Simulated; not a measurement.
**TiSi (model cell, started as rocksalt type): phonon inputs changed**

Which inputs matter for the phonons of TiSi (model cell, started as rocksalt type), and which break the run?

Method: DFT PBEsol, scalar-relativistic, plane waves, PAW.

The structure was built from a prototype and need not be the compound's stable phase.

## (1) The structure

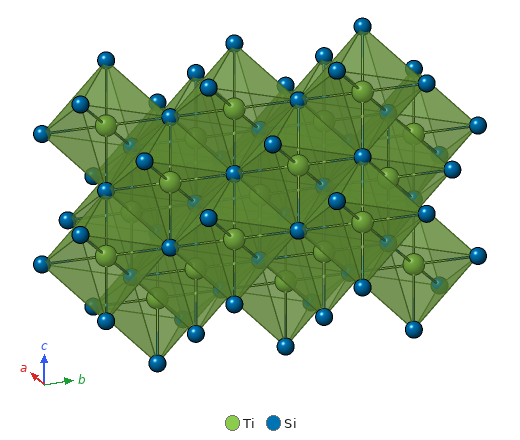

Start, viewed from a free direction; titanium green, silicon blue. 1×2×1 cells are drawn. This picture shows the conventional cell, with its axes. Some periodic images of atoms are drawn too.

## (2) Linear response at the zone centre

The cell comes from relaxations at this level that are not shown. The zone centre comes first: it holds the modes that light can see, as far as symmetry allows. No field response is asked, since the mesh shows no gap.

input.yaml

```yaml
crystal:
  lattice:
    - [0.0, 2.5186572446, 2.5186572446]
    - [2.5186572446, 0.0, 2.5186572446]
    - [2.5186572446, 2.5186572446, 0.0]
  atoms:
    - { symbol: Ti, position: [0.0, 0.0, 0.0] }
    - { symbol: Si, position: [0.5, 0.5, 0.5] }
kpoints:
  mp_grid: { grid: [12, 12, 12] }
hamiltonian:
  xc: pbesol
scf:
  occupations: { method: methfessel_paxton, width: 0.15 }
output:
  eigenvalues: true
phonons:
  method: dfpt
```

On the command line:

```bash
$ dft run input.yaml --threads 4 --pin off --max-ram 7168MiB --backend cpu --events-out ev --progress --plain --runs-dir out
```

Numbers of over 12 decimals in the logs are rounded to 6 here.

The program printed:

```text
Engine: dft, x86_64-unknown-linux-gnu
Pseudopotentials: kind: paw
Pseudopotential: Ti, paw, valence charge 12, recommended cutoff 420 eV (normal), Ti.paw
Pseudopotential: Si, paw, valence charge 4, recommended cutoff 420 eV (normal), Si.paw
Functional definition: PBEsol
  exchange = pbesol_x
  correlation = pbesol_c
Crystal: 2 atoms, lattice volume = 31.955 Å³
Basis set: ecut = 420 eV, 609 PW (Γ), exchange–correlation on 48×48×48 points (8 copies of the dense FFT grid, shifted against one another)
Bands: 12, of which v1, the nominal top of the filled ones, is band 8 counted from 1 (7 counted from 0)
Symmetry: 48 space group operations
k-points: 163 of 1728 (irreducible under 8 space group operations, time reversal used)
Non-local potential: Ti, projectors of the file, l = 0: 3, l = 1: 2, l = 2: 3, l = 3: 1
Non-local potential: Si, projectors of the file, l = 0: 2, l = 1: 2, l = 2: 2
PAW form: soft (Blöchl's): semilocal exchange-correlation on the pseudo side does not see the compensation charge
PAW frozen core: Ti, regenerated for the run's functional, and the local potential with it (the file was generated under x = pbe(κ = 0.804, μ = 0.219515), c = pbe(β = 0.066725))
PAW frozen core: Si, regenerated for the run's functional, and the local potential with it (the file was generated under x = pbe(κ = 0.804, μ = 0.219515), c = pbe(β = 0.066725))
PAW one-centre angular grid: Ti, 590 points (default); XC on 64 Gauss nodes
PAW one-centre angular grid: Si, 110 points (default); XC on 64 Gauss nodes
Initial density: superposition of atomic densities (neutral atoms: chi_scale 0, normalization atom), corrected by the library's trained network
Initial wavefunctions: pseudopotential atomic-orbital guess
Functional: x = pbesol(κ = 0.804, μ = 0.123457), c = pbesol(β = 0.046)
SCF iter   1: F=—  HF=-3096.372912 eV  |F-HF|=—  |Δ(HF+E_count)|=         —  Δρ=8.51e-3  dr2=2.24e-2  ethr=1.77e-3  ⟨swp⟩=5.0  Hψ=10489  notcnv=0
preconditioner: auto → none  [metal: Δε(μ)=0.004 eV  Ē_g=5.861 eV  σ=0.150 eV  W_gap=0.02  n_scr=8 (ndim 8)  ℏωp=18.6 eV  f_vac=0.000  D(μ)=0.58/eV (n_scr^D=0)  sad-step TF]
SCF iter   2: F=—  HF=-3096.369947 eV  |F-HF|=—  |Δ(HF+E_count)|=   2.96e-3  S|Δr|=    0.00e0  Δρ=4.94e-3  dr2=8.23e-3  ethr=1.40e-4  ⟨swp⟩=1.0  Hψ=3260  notcnv=0
SCF iter   3: F=—  HF=-3096.368397 eV  |F-HF|=—  |Δ(HF+E_count)|=   1.55e-3  S|Δr|=    0.00e0  Δρ=3.31e-4  dr2=4.30e-5  ethr=5.14e-5  ⟨swp⟩=2.2  Hψ=2401  notcnv=0
SCF iter   4: F=—  HF=-3096.368394 eV  |F-HF|=—  |Δ(HF+E_count)|=   3.69e-6  S|Δr|=    0.00e0  Δρ=6.21e-5  dr2=5.71e-7  ethr=2.68e-7  ⟨swp⟩=2.8  Hψ=3183  notcnv=0
SCF iter   5: F=—  HF=-3096.368395 eV  |F-HF|=—  |Δ(HF+E_count)|=   1.44e-6  S|Δr|=    0.00e0  Δρ=8.02e-6  dr2=7.27e-9  ethr=3.57e-9  ⟨swp⟩=2.2  Hψ=3163  notcnv=0
SCF iter   6: F=—  HF=-3096.368395 eV  |F-HF|=—  |Δ(HF+E_count)|=   8.52e-9  S|Δr|=    0.00e0  Δρ=6.21e-7  dr2=7.04e-11  ethr=4.54e-11  ⟨swp⟩=2.7  Hψ=3174  notcnv=0
SCF iter   7: F=-3096.368395 eV  HF=-3096.368395 eV  |F-HF|=0.00e0  |Δ(HF+E_count)|=  2.18e-11  S|Δr|=    0.00e0  Δρ=4.73e-8  dr2=4.94e-13  ethr=1.00e-12  ⟨swp⟩=5.0  Hψ=7533  notcnv=0
SCF 1 converged in 7 iterations: F = -3096.368395 eV  dr2 = 4.94e-13
  greatest PAW one-centre occupation: 0.999 electrons in one spin orbital (limit 2), on the Ti atom at site 0 (counted from 0), in its partial waves of l = 0
DFPT response loops at Γ: preconditioner auto → Kerker (q_TF=auto, 2.431 Å⁻¹) (partly filled bands, converged f_vac=0.000); β = 1.00, the filter's whole step (`scf.mixing.beta` (0.50) is not read by the response loops under this deck's `scf.mixing.preconditioner`; to damp them name `kerker` or `kerker_dos`, under which they read `scf.mixing.beta`, and type it under 1.00, their step now; both keys bind the ground state too); Broyden in place of MSR1
SCF converged after 7 iterations
Stability not checked: this state was not tested for a lower state beside it, because cold or Methfessel-Paxton smearing, or corrected tetrahedra, fill the levels in a way that the test cannot read (fill_not_monotonic; see scf.lower_state_search)
Free energy (F): -3096.368395 eV
Harris-Foulkes:  -3096.368395 eV  (|F-HF|=0.00e0)
Internal energy: -3096.368525 eV  (E = F + TS)
E sigma→0 (E₀):  -3096.368428 eV
Entropy (-TS):   0.000129 eV (0.065 meV/atom)
Fermi energy:    11.458700 eV
--- Per-component energies (eV) ---
  E_band       = -155.738344
  E_kinetic    = 314.927207
  E_local      = -987.155709  (includes V_loc(G=0)·N_el)
  E_nonlocal   = 36.569507
  E_hartree    = 411.812496
  E_xc         = -152.935933
  E_vxc        = -170.314751  (∫ρ·V_xc dr)
  E_paw        = -1521.730712  (= ΣΔE_a)
  E_vpaw       = -173.389705  (= ΣTr[D̂ρ^β])
  E_aug_tail   = 0.000105  (compensation charges beyond the density's cutoff)
  E_ewald      = -1198.026431
  E_core_change = 0.170945  (= ΣΔE_core)
  E_smearing   = 0.000129  (= −TS)
  E_closure    = 0.000000  (closes the sum)
  Σ components = -3096.368395   (vs F -3096.368395, Δ=0.00e0)
--- Band table (eV; the first three rows and the last of 163) ---
  k-point 0: bands = [... 4 lower, 1.1220, 11.4303, 11.4303, 11.4303, 11.8328, 11.8328, 14.9194, 14.9194]
  k-point 1: bands = [... 4 lower, 1.2477, 11.1811, 11.3963, 11.3963, 11.7046, 11.7046, 14.6933, 15.2648]
  k-point 2: bands = [... 4 lower, 1.6184, 10.4532, 10.9667, 10.9667, 11.8665, 11.8665, 14.2804, 16.0532]
  k-point 162: bands = [... 4 lower, 4.6671, 8.4356, 8.4356, 9.4208, 13.4509, 13.4509, 13.6528, 13.6568]
--- Phonons (Γ-DFPT): 2 representative perturbations + reference, on 163 of 1728 k-points (Σ response iterations 6) ---
  k mesh reduced under 8 symmetry operations, with k and −k counted as one. Each operation leaves every solved perturbation unchanged. A smaller set is not used because it would not reduce the number of displacements times k-points to solve
  ASR residual: 1.218e-5 → 0.000e0 eV/Å²; symmetrization residual: 3.656e-6 eV/Å²
  ASR residual per site (eV/Å²): 1.07e-5 1.22e-5
  Γ frequencies (cm⁻¹): 0.00 0.00 0.00 410.94 410.94 410.94
  non-analytic LO–TO correction: not included (Born effective charges unavailable; polar crystals: no LO–TO splitting at Γ)
```

It took 4.4 s on 4 threads of AMD EPYC 7R43, shared host; peak memory 0.53 GiB; 15 s of CPU time.

This step gave:

```
volume per atom                                         : 15.98 Å³
gap on the k-mesh                                       : 0 eV
sum-rule residual before enforcement                    : 1.22e-5 eV/Å²
point group                                             : m-3m
highest optical mode at the zone centre (no LO-TO term) : 410.9 cm⁻¹
lowest optical zone-centre mode                         : 410.9 cm⁻¹
```

Patterns of degenerate modes are one choice out of their space. Modes at Γ, with each element's share of the kinetic energy:

```csv
mode,frequency (cm⁻¹),symmetry,Ti %,Si %
1,0.0,acoustic,63,37
2,0.0,acoustic,63,37
3,0.0,acoustic,63,37
4,410.9,T1u,37,63
5,410.9,T1u,37,63
6,410.9,T1u,37,63
```

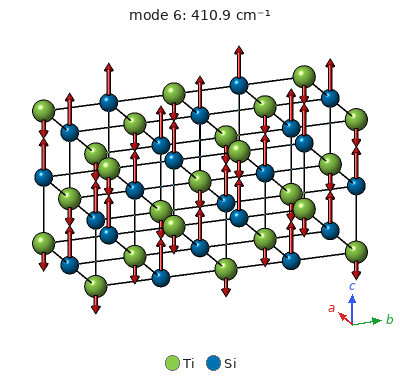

Displacement patterns of mode 6 at Γ; arrows are exaggerated. 1×2×1 conventional cells are drawn. Some periodic images of atoms are drawn too.

Before it was imposed, the acoustic sum rule was missed by 1.2e-5 eV/Å². Small misses are needed for a sound result but don't prove that mesh and cutoff are converged. The lowest optical mode is real, 411 cm⁻¹.

## (3) The dispersion

Stability and thermal properties need the whole zone. Linear response on a 4×4×4 q mesh gives force constants as far as a supercell of that size would.

Edit input.yaml of step 2 so:

```diff
@@ -18 +18,8 @@
   method: dfpt
+  qmesh: [4, 4, 4]
+  temperatures: { t_max: 1000, t_step: 50 }
+  qpath:
+    path:
+      - [[0.0, 0.0, 0.0], [0.5, 0.0, 0.5], [0.625, 0.25, 0.625]]
+      - [[0.375, 0.375, 0.75], [0.0, 0.0, 0.0], [0.5, 0.5, 0.5], [0.5, 0.25, 0.75], [0.5, 0.0, 0.5]]
+    npoints: 10
```

The program printed:

```text
[...]
Crystal: 2 atoms, lattice volume = 31.955 Å³
Basis set: ecut = 420 eV, 609 PW (Γ), exchange–correlation on 48×48×48 points (8 copies of the dense FFT grid, shifted against one another)
Bands: 12, of which v1, the nominal top of the filled ones, is band 8 counted from 1 (7 counted from 0)
Symmetry: 48 space group operations
k-points: 72 of 1728
[...]
SCF iter   1: F=—  HF=-3096.372918 eV  |F-HF|=—  |Δ(HF+E_count)|=         —  Δρ=8.51e-3  dr2=2.24e-2  ethr=1.77e-3  ⟨swp⟩=5.0  Hψ=4613  notcnv=0
[...]
SCF iter   7: F=-3096.368395 eV  HF=-3096.368395 eV  |F-HF|=1.36e-12  |Δ(HF+E_count)|=  2.77e-11  S|Δr|=    0.00e0  Δρ=5.29e-8  dr2=5.76e-13  ethr=1.00e-12  ⟨swp⟩=5.0  Hψ=3421  notcnv=0
SCF 1 converged in 7 iterations: F = -3096.368395 eV  dr2 = 5.76e-13
[...]
iter 1 solved again at ethr=8.59e-9 eV; its pass at ethr=3.10e-3 eV (dr2=1.38e-6 eV) is discarded
SCF iter   1: F=—  HF=-3096.368395 eV  |F-HF|=—  |Δ(HF+E_count)|=         —  Δρ=6.75e-8  dr2=1.03e-12  ethr=8.59e-9  ⟨swp⟩=3.0  Hψ=7385  notcnv=0
eigensolver tolerance schedule: the retry pair's looser diagonalisation over-reported the residual by 1339427.80 of it (diagonalisation noise at an unbounded share of the residual, at the tolerance the schedule requests for it); recorded, not acted on — ethr = c·dr2/N_el stays at c = 1.0e-1
[...]
SCF iter   2: F=-3096.368395 eV  HF=-3096.368395 eV  |F-HF|=0.00e0  |Δ(HF+E_count)|=  8.72e-10  S|Δr|=    0.00e0  Δρ=4.47e-8  dr2=2.16e-13  ethr=1.00e-12  ⟨swp⟩=4.9  Hψ=3160  notcnv=0
SCF 2 converged in 2 iterations: F = -3096.368395 eV  dr2 = 2.16e-13
phonons: the bands overlap, so this run is a metal and interpolates without the dipole-dipole term. If the crystal is really an insulator or semiconductor, its LO-TO splitting is missing
NSCF: frozen V_eff on 72 k-points
[...]
DFPT response loops at q = (0, 0, 0) (fractional): preconditioner auto → Kerker (q_TF=auto, 2.431 Å⁻¹) (partly filled bands, converged f_vac=0.000); β = 1.00, the filter's whole step (`scf.mixing.beta` (0.50) is not read by the response loops under this deck's `scf.mixing.preconditioner`; to damp them name `kerker` or `kerker_dos`, under which they read `scf.mixing.beta`, and type it under 1.00, their step now; both keys bind the ground state too); Broyden in place of MSR1
[...]
SCF converged after 7 iterations
[...]
Free energy (F): -3096.368395 eV
[...]
Internal energy: -3096.368525 eV  (E = F + TS)
E sigma→0 (E₀):  -3096.368428 eV
Entropy (-TS):   0.000129 eV (0.065 meV/atom)
Fermi energy:    11.458700 eV
[...]
--- Band table (eV; the first three rows and the last of 72) ---
  k-point 0: bands = [... 4 lower, 1.1220, 11.4303, 11.4303, 11.4303, 11.8328, 11.8328, 14.9194, 14.9194]
  k-point 1: bands = [... 4 lower, 1.2477, 11.1811, 11.3963, 11.3963, 11.7046, 11.7046, 14.6933, 15.2648]
  k-point 2: bands = [... 4 lower, 1.6184, 10.4532, 10.9667, 10.9667, 11.8665, 11.8665, 14.2804, 16.0532]
  k-point 71: bands = [... 4 lower, 4.6671, 8.4356, 8.4356, 9.4208, 13.4509, 13.4509, 13.6528, 13.6568]
--- Phonons (Γ-DFPT): 2 representative perturbations + reference (Σ response iterations 6) ---
  ASR residual: 1.400e-5 → 0.000e0 eV/Å²; symmetrization residual: 2.979e-6 eV/Å²
  ASR residual per site (eV/Å²): 1.40e-5 1.34e-5
  Γ frequencies (cm⁻¹): 0.00 0.00 0.00 410.94 410.94 410.94
--- Phonons (arbitrary-q DFPT): 8 irreducible q on the 4×4×4 mesh ---
  q = [0.0000, 0.0000, 0.0000] (star 1, of the zone-centre solve; hermiticity 5.42e-7, symmetrization 5.97e-13): -0.00 -0.00 -0.00 410.94 410.94 410.94
  q = [0.0000, 0.0000, 0.2500] (star 8, 2 solved perturbations on 936 of 1728 k-point pairs; hermiticity 2.00e-7, symmetrization 4.12e-8): 138.67 138.67 174.02 379.87 379.87 393.22
[...]
q = [0.0000, 0.2500, 0.2500] (star 6, 4 solved perturbations in 1608 linear systems a pass and spin channel, the states on 510 of 1728 k-point pairs; hermiticity 5.31e-7, symmetrization 1.95e-7): 79.93 79.93 247.01 332.86 396.93 396.93
[...]
sum rule: each row above includes the acoustic sum rule's correction from the zone centre's row sums; it moved no ω² by more than (0.36 cm⁻¹)²
  mesh force constants: q→R imaginary residual 5.52e-18; ASR residual 1.400e-5 → 0.000e0 eV/Å²; symmetrization residual 7.105e-15 eV/Å²
  interpolated dispersion: 62 rows × 6 modes
  density of states and harmonic sums: on the 24×24×24 q-mesh, interpolated from the force constants of a 4×4×4 supercell (no non-analytic term)
  largest difference from the sums on the solved wave vectors: F 1.05e-2 eV, S 1.45e-5 and C_V 4.02e-6 eV/K
  zero-point energy: 0.102086 eV/cell   skipped modes (ω ≤ 0): 3   left out of the sums: 3.62e-5 of the cell's modes: C_V's classical limit lies that fraction below 3 k_B per atom; for a crystal, a wire or a layer, F and S can be off by more, and a phonons.interpolated_qmesh denser along its periods is the remedy for the sampling
```

Elapsed: 1.8 min, on 4 threads; peak memory 1.7 GiB; 6.8 min of CPU time.

This step gave:

* sum-rule residual before enforcement: 1.40e-5 eV/Å²
* lowest frequency on the path: 0 cm⁻¹
* highest frequency on the path or at a solved wavevector: 410.9 cm⁻¹
* mean frequency: 274.5 cm⁻¹
* Debye temperature (second moment): 545 K
* logarithmic mean frequency: 250.1 cm⁻¹
* lowest mode on the q mesh (acoustic modes at Γ apart): 79.93 cm⁻¹
* zero-point energy per atom: 51.04 meV
* heat capacity at 300 K: 21.33 J/(mol atoms K)
* vibrational entropy at 300 K: 22.33 J/(mol atoms K)
* edges of the widest gap between branches, on path and mesh: 294.3, 321.7 cm⁻¹

Frequencies (cm⁻¹) solved at each irreducible wavevector; negative means imaginary. Frequencies by wavevector, by row:

```csv
q in reciprocal lattice units,star,mode 1,mode 2,mode 3,mode 4,mode 5,mode 6
0 0 0,1,0,0,0,410.9,410.9,410.9
0 0 0.25,8,138.7,138.7,174,379.9,379.9,393.2
0 0 -0.5,4,241,241,294.3,322.9,322.9,349.5
0 0.25 0.25,6,79.9,79.9,247,332.9,396.9,396.9
0 0.25 -0.5,24,186.9,187.3,208.6,359.7,360.6,383.2
0 0.25 -0.25,12,98.4,237.3,274.1,330.1,344.9,394.3
0 -0.5 -0.5,3,117.7,122.4,122.4,369.2,381,381
0.25 -0.5 -0.25,6,130.1,130.1,264.4,338.5,384.2,384.2
```

Symmetry leaves 8 wavevectors to solve. The lowest mode among them, the acoustic zeros apart, lies at q = (0, 0.25, 0.25) and is real, 79.9 cm⁻¹.

## (4) Test: Raman on, field off

The change under test: Raman on, field off. Against the base run the input also has no q mesh and a cap on SCF iterations.

input.yaml, the sections that differ from step 3:

```yaml
scf:
  occupations: { method: methfessel_paxton, width: 0.15 }
  max_iter: 70
phonons:
  method: dfpt
  raman: true
  dielectric: false
# crystal, kpoints, hamiltonian, output: as in step 3
```

The program printed:

```text
Error: invalid value for `phonons.raman`: set without dielectric: true under method: dfpt — Raman tensors are formed of the response to a field; remove raman, or set dielectric: true
```

Run time: 0.05 s. Hardware: 4 threads; peak memory 0.042 GiB.

The program refused the input before any cycle.

The program's message: “Error: invalid value for `phonons.raman`: set without dielectric: true under method: dfpt — Raman tensors are formed of the response to a field; remove raman, or set dielectric: true”

The fault put into the input: Raman tensors without the field response.

## (5) Test: cold smearing 0.2 eV

The change under test: cold smearing 0.2 eV. Smearing changes how the states near the Fermi level or the gap screen a displacement. Against the base run the input also has a 2×2×2 q mesh.

input.yaml, the sections that differ from step 4:

```yaml
scf:
  occupations: { method: cold, width: 0.2 }
phonons:
  method: dfpt
  qmesh: [2, 2, 2]
  temperatures: { t_max: 1000, t_step: 50 }
  qpath:
    path:
      - [[0.0, 0.0, 0.0], [0.5, 0.0, 0.5], [0.625, 0.25, 0.625]]
      - [[0.375, 0.375, 0.75], [0.0, 0.0, 0.0], [0.5, 0.5, 0.5], [0.5, 0.25, 0.75], [0.5, 0.0, 0.5]]
    npoints: 10
# crystal, kpoints, hamiltonian, output: as in step 4
```

The program printed:

```text
[...]
Crystal: 2 atoms, lattice volume = 31.955 Å³
Basis set: ecut = 420 eV, 609 PW (Γ), exchange–correlation on 48×48×48 points (8 copies of the dense FFT grid, shifted against one another)
Bands: 12, of which v1, the nominal top of the filled ones, is band 8 counted from 1 (7 counted from 0)
Symmetry: 48 space group operations
k-points: 72 of 1728
[...]
SCF iter   1: F=—  HF=-3096.373070 eV  |F-HF|=—  |Δ(HF+E_count)|=         —  Δρ=8.42e-3  dr2=2.17e-2  ethr=1.77e-3  ⟨swp⟩=5.0  Hψ=4580  notcnv=0
[...]
SCF iter   7: F=-3096.368683 eV  HF=-3096.368683 eV  |F-HF|=0.00e0  |Δ(HF+E_count)|=  2.82e-11  S|Δr|=    0.00e0  Δρ=5.08e-8  dr2=5.82e-13  ethr=1.00e-12  ⟨swp⟩=5.1  Hψ=3390  notcnv=0
SCF 1 converged in 7 iterations: F = -3096.368683 eV  dr2 = 5.82e-13
[...]
SCF iter   2: F=-3096.368683 eV  HF=-3096.368683 eV  |F-HF|=1.36e-12  |Δ(HF+E_count)|=  2.38e-10  S|Δr|=    0.00e0  Δρ=4.42e-8  dr2=2.05e-13  ethr=1.00e-12  ⟨swp⟩=4.7  Hψ=3009  notcnv=0
SCF 2 converged in 2 iterations: F = -3096.368683 eV  dr2 = 2.05e-13
[...]
SCF converged after 7 iterations
[...]
Free energy (F): -3096.368683 eV
[...]
Internal energy: -3096.368170 eV  (E = F + TS)
E sigma→0 (E₀):  -3096.368512 eV
Entropy (-TS):   -0.000513 eV (-0.257 meV/atom)
Fermi energy:    11.454981 eV
Step filling:    the computed levels leave a gap of 0.0005 eV = 0.0 smearing widths at the electron count; against every level under it full and every level over it empty, smearing changes F+E_penalty+E_count by -0.137 meV and its σ→0 estimate by +0.034 meV
[...]
--- Band table (eV; the first three rows and the last of 72) ---
  k-point 0: bands = [... 4 lower, 1.1217, 11.4313, 11.4313, 11.4313, 11.8339, 11.8339, 14.9189, 14.9189]
  k-point 1: bands = [... 4 lower, 1.2474, 11.1820, 11.3972, 11.3972, 11.7056, 11.7056, 14.6930, 15.2645]
  k-point 2: bands = [... 4 lower, 1.6181, 10.4537, 10.9675, 10.9675, 11.8676, 11.8676, 14.2805, 16.0531]
  k-point 71: bands = [... 4 lower, 4.6668, 8.4357, 8.4357, 9.4209, 13.4518, 13.4518, 13.6537, 13.6583]
[...]
ASR residual: 1.335e-5 → 0.000e0 eV/Å²; symmetrization residual: 2.767e-6 eV/Å²
  ASR residual per site (eV/Å²): 1.05e-5 1.34e-5
  Γ frequencies (cm⁻¹): 0.00 0.00 0.00 410.57 410.57 410.57
--- Phonons (arbitrary-q DFPT): 3 irreducible q on the 2×2×2 mesh ---
[...]
interpolated dispersion: 62 rows × 6 modes
[...]
```

It took 18 s on 4 threads; peak memory 0.8 GiB.

Numbers from this step:

```yaml
sum_rule_residual_before_enforcement: 1.34e-5 eV/Å²
highest_frequency_on_the_path_or_at_a_solved_wavevector: 410.6 cm⁻¹
mean_frequency: 273.8 cm⁻¹
debye_temperature_second_moment: 541 K
logarithmic_mean_frequency: 252.6 cm⁻¹
highest_optical_mode_at_the_zone_centre_no_lo_to_term: 410.6 cm⁻¹
lowest_optical_zone_centre_mode: 410.6 cm⁻¹
lowest_mode_on_the_q_mesh_acoustic_modes_at_gamma_apart: 120.1 cm⁻¹
zero_point_energy_per_atom: 50.91 meV
heat_capacity_at_300_k: 21.38 J/(mol atoms K)
vibrational_entropy_at_300_k: 22.06 J/(mol atoms K)
edges_of_the_widest_gap_between_branches_on_path_and_mesh: 294.3, 317.7 cm⁻¹
```

Frequencies (cm⁻¹) solved at each irreducible wavevector; negative means imaginary. Frequencies by wavevector, by row:

```csv
q in reciprocal lattice units,star,mode 1,mode 2,mode 3,mode 4,mode 5,mode 6
0 0 0,1,0,0,0,410.6,410.6,410.6
0 0 -0.5,4,241.1,241.1,294.3,322.9,322.9,349.8
0 -0.5 -0.5,3,120.1,124.2,124.2,371.2,382.1,382.1
```

(Part 1 of 2 ends here.)

[Logs are printed without paths, hosts, clocks, repeated set-up lines and the standing remarks that a program may print on its own settings, such as how far it seeks lower states.]

[Hosts, paths, dates, database ids (printed as entryN), source tags and the programs' standing remarks are cut or masked in the printed files.]
